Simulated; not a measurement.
# ZnBr2 (model cell, started as fluorite): phonons and vibrational spectra, part 2 of 2

Aim: the phonons of ZnBr2 (model cell, started as fluorite) at a cell relaxed beforehand at this level. After the zone centre comes a 4×4×4 q mesh on a 12×12×12 k mesh.

DFT PBE, scalar-relativistic, plane waves, PAW.

So far. Step 2 (Linear response at the zone centre): Before it was imposed, the acoustic sum rule was missed by 2.1e-5 eV/Å². Small misses are needed for a sound result but don't prove that mesh and cutoff are converged. The lowest optical mode is imaginary, 76.5i cm⁻¹, so the energy falls along it.

The structure was built from a prototype and need not be the compound's stable phase.

## 3. Response at finite wavevector (continued)

The partial phonon density of states has structure finer than the step of the table below, so its rows give means over 25 cm⁻¹, whole bins alone (the curve runs from -154 to 176 cm⁻¹). Peaks (cm⁻¹: height): Br -96.3: 0.0328, 94.7: 0.0418, 140.3: 0.0664; Zn -79.7: 0.139, 96.7: 0.0217.

Phonopy on the run's constants, 15x15x15 mesh, Gaussian sigma 2.4 cm-1. Interpolated from a 4×4×4 q mesh. Partial phonon density of states against wavenumber; means over each step; values in 1/cm⁻¹/cell:

| wavenumber (cm⁻¹) | Br | Zn |
| --- | --- | --- |
| -125 | 0.0112 | 1.8e-4 |
| -100 | 0.0271 | 0.00756 |
| -75 | 0.0188 | 0.0570 |
| -50 | 0.0148 | 0.0158 |
| -25 | 0.00730 | 0.00581 |
| 0 | 0.00196 | 0.00120 |
| 25 | 0.00622 | 0.00400 |
| 50 | 0.00859 | 0.00299 |
| 75 | 0.0118 | 0.00277 |
| 100 | 0.0349 | 0.0154 |
| 125 | 0.0525 | 0.00635 |
| 150 | 0.0433 | 9.0e-4 |

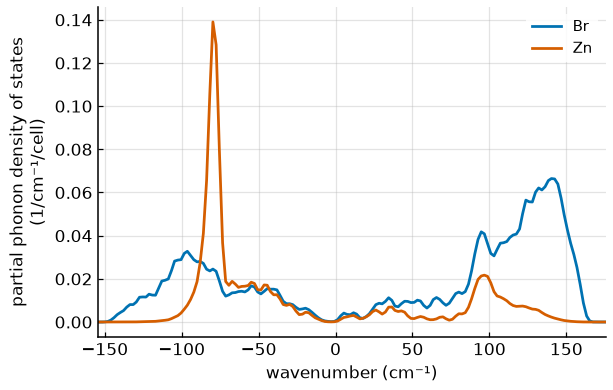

Partial phonon density of states, plotted against wavenumber.

Symmetry leaves 8 wavevectors to solve. The lowest mode among them, the acoustic zeros apart, lies at q = (0, -0.5, -0.5) and is imaginary, 145.5i cm⁻¹, so the energy falls along it.

## 4. Isotope substitution, element Br, natural mass 79.904 amu

An isotope changes the mass and not the force constants, so no new electronic calculation is needed; the shifts show which modes move this element.

The same force constants with the mass of Br changed from 79.904 to 80.916 u (phonopy, no LO-TO term). Both lists are sorted by frequency; levels can cross, so a row need not hold one and the same mode. Modes under 3 cm⁻¹ are left out. Isotope shifts, by row:

| q | rank | natural mass (cm⁻¹) | changed mass (cm⁻¹) |
| --- | --- | --- | --- |
| 0 0 0 | 1 | -76.51 | -76.37 |
| 0 0 0 | 2 | -76.51 | -76.37 |
| 0 0 0 | 3 | -76.51 | -76.37 |
| 0 0 0 | 7 | 112.2 | 111.5 |
| 0 0 0 | 8 | 112.2 | 111.5 |
| 0 0 0 | 9 | 112.2 | 111.5 |
| 0 0 0.25 | 1 | -77.67 | -77.62 |
| 0 0 0.25 | 2 | -77.67 | -77.62 |
| 0 0 0.25 | 3 | -30.36 | -30.26 |
| 0 0 0.25 | 4 | 51.27 | 50.98 |
| 0 0 0.25 | 5 | 51.27 | 50.98 |
| 0 0 0.25 | 6 | 107 | 106.4 |
| 0 0 0.25 | 7 | 109.1 | 108.4 |
| 0 0 0.25 | 8 | 109.1 | 108.4 |
| 0 0 0.25 | 9 | 124.4 | 124 |
| 0 0 -0.5 | 1 | -81.21 | -81.19 |
| 0 0 -0.5 | 2 | -81.21 | -81.19 |
| 0 0 -0.5 | 3 | -47.75 | -47.66 |
| 0 0 -0.5 | 4 | 85.35 | 84.82 |
| 0 0 -0.5 | 5 | 85.35 | 84.82 |
| 0 0 -0.5 | 6 | 96.51 | 95.93 |
| 0 0 -0.5 | 7 | 96.51 | 95.93 |
| 0 0 -0.5 | 8 | 103.5 | 102.9 |
| 0 0 -0.5 | 9 | 120.1 | 119.6 |
| 0 0.25 0.25 | 1 | -88.83 | -88.57 |
| 0 0.25 0.25 | 2 | -88.83 | -88.57 |
| 0 0.25 0.25 | 3 | -59.88 | -59.68 |
| 0 0.25 0.25 | 4 | -59.88 | -59.68 |
| 0 0.25 0.25 | 5 | -33.3 | -33.09 |
| 0 0.25 0.25 | 6 | 97.16 | 97 |
| 0 0.25 0.25 | 7 | 130.7 | 130.1 |
| 0 0.25 0.25 | 8 | 132.2 | 131.4 |
| 0 0.25 0.25 | 9 | 132.2 | 131.4 |

A mode of this element alone would shift by -0.63 %. The highest zone-centre frequency without the field goes from 112.2 to 111.5 cm⁻¹ (-0.6 %).

## 5. Isotope substitution, element Zn, natural mass 65.38 amu

The same for Zn, from 65.38 to 67.92 u.

The same force constants with the mass of Zn changed from 65.380 to 67.925 u (phonopy, no LO-TO term). Both lists are sorted by frequency; levels can cross, so a row need not hold one and the same mode. Modes under 3 cm⁻¹ are left out. Isotope shifts, by row:

| q | rank | natural mass (cm⁻¹) | changed mass (cm⁻¹) |
| --- | --- | --- | --- |
| 0 0 0 | 1 | -76.51 | -75.48 |
| 0 0 0 | 2 | -76.51 | -75.48 |
| 0 0 0 | 3 | -76.51 | -75.48 |
| 0 0 0 | 7 | 112.2 | 112.2 |
| 0 0 0 | 8 | 112.2 | 112.2 |
| 0 0 0 | 9 | 112.2 | 112.2 |
| 0 0 0.25 | 1 | -77.67 | -76.36 |
| 0 0 0.25 | 2 | -77.67 | -76.36 |
| 0 0 0.25 | 3 | -30.36 | -30.08 |
| 0 0 0.25 | 4 | 51.27 | 51.18 |
| 0 0 0.25 | 5 | 51.27 | 51.18 |
| 0 0 0.25 | 6 | 107 | 106.8 |
| 0 0 0.25 | 7 | 109.1 | 109.1 |
| 0 0 0.25 | 8 | 109.1 | 109.1 |
| 0 0 0.25 | 9 | 124.4 | 123.5 |
| 0 0 -0.5 | 1 | -81.21 | -79.75 |
| 0 0 -0.5 | 2 | -81.21 | -79.75 |
| 0 0 -0.5 | 3 | -47.75 | -47.12 |
| 0 0 -0.5 | 4 | 85.35 | 85.35 |
| 0 0 -0.5 | 5 | 85.35 | 85.35 |
| 0 0 -0.5 | 6 | 96.51 | 96.42 |
| 0 0 -0.5 | 7 | 96.51 | 96.42 |
| 0 0 -0.5 | 8 | 103.5 | 103.5 |
| 0 0 -0.5 | 9 | 120.1 | 119.4 |
| 0 0.25 0.25 | 1 | -88.83 | -87.95 |
| 0 0.25 0.25 | 2 | -88.83 | -87.95 |
| 0 0.25 0.25 | 3 | -59.88 | -59.35 |
| 0 0.25 0.25 | 4 | -59.88 | -59.35 |
| 0 0.25 0.25 | 5 | -33.3 | -33.3 |
| 0 0.25 0.25 | 6 | 97.16 | 95.77 |
| 0 0.25 0.25 | 7 | 130.7 | 130.1 |
| 0 0.25 0.25 | 8 | 132.2 | 132.2 |
| 0 0.25 0.25 | 9 | 132.2 | 132.2 |

A mode of this element alone would shift by -1.89 %. The highest zone-centre frequency without the field goes from 112.2 to 112.2 cm⁻¹ (+0.0 %).

## 6. Outcome

| Item | Value |
| --- | --- |
| space group (within 0.01 Å) | Fm-3m |
| volume per atom | 25.7 Å³ |
| electronic character | no gap on this mesh |
| highest optical mode at the zone centre (no LO-TO term) | 112 cm⁻¹ |
| lowest optical zone-centre mode | -76.5 cm⁻¹ |
| lowest mode on the q mesh (acoustic modes at Γ apart) | -145 cm⁻¹ |
| highest frequency on the path or at a solved wavevector | 161 cm⁻¹ |
| imaginary modes on the 4×4×4 q mesh | yes |

**Reading.** Modes are clearly imaginary (beyond 10i cm⁻¹) at 8 of the 8 irreducible wavevectors, most at q = (0, -0.5, -0.5) (145.5i cm⁻¹), so this structure is not a minimum of the energy. The optical modes at Γ span -77 to 112 cm⁻¹ (negative means imaginary). The highest mode in this list at Γ, 112.2 cm⁻¹, is mostly motion of Br (100 % of the kinetic energy). With no gap, or one that is small against the smearing, the frequencies hang on the k mesh and the smearing, most of all near Kohn anomalies. A semilocal functional can close a gap that the real compound would have, so the metallic treatment may be an artefact of the level. The starting cell was built on a prototype and not taken from a measurement, so the phase need not exist. These are harmonic frequencies at zero temperature: anharmonic shifts, linewidths and thermal expansion are left out.

Cost of the run (DFPT phonons, PBE, ZnBr2, 3 atoms, k-mesh 12×12×12, cutoff 420 eV, q-mesh 4×4×4): 9.3 min of wall time on 4 threads of Arm Neoverse V2, shared host.

[Hosts, paths, dates, database ids (printed as entryN), source tags and the programs' standing remarks are cut or masked in the printed files.]
